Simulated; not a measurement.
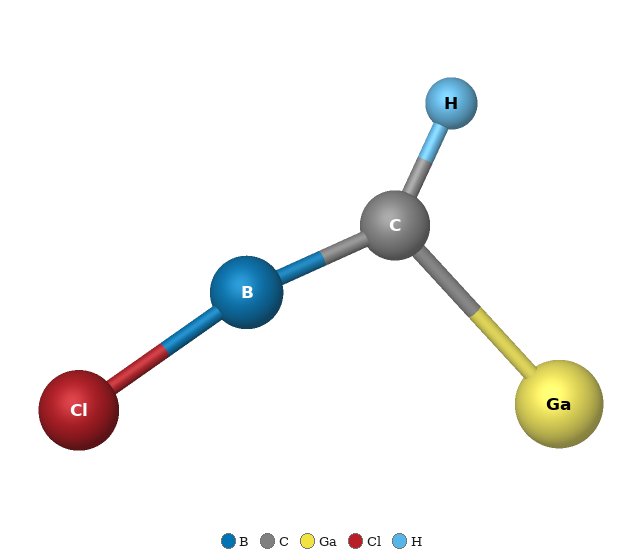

The geometry was computed by an optimisation with PBE0-D4/def2-TZVP. No frequency run is at hand to confirm it as a minimum. Method: RKS PBE0-D4/def2-TZVPP.

Q: Estimate the LUMO energy (Kohn–Sham orbital).

A: −1.70 eV.

Q: Estimate the HOMO energy (Kohn–Sham orbital).

A: −6.21 eV.

The PBE0-D4/def2-TZVPP run behind this (5 atoms in its input) took 3.1 s (wall time) on 2 threads of Arm Neoverse V1. The host was shared with other jobs. The program was a development build.
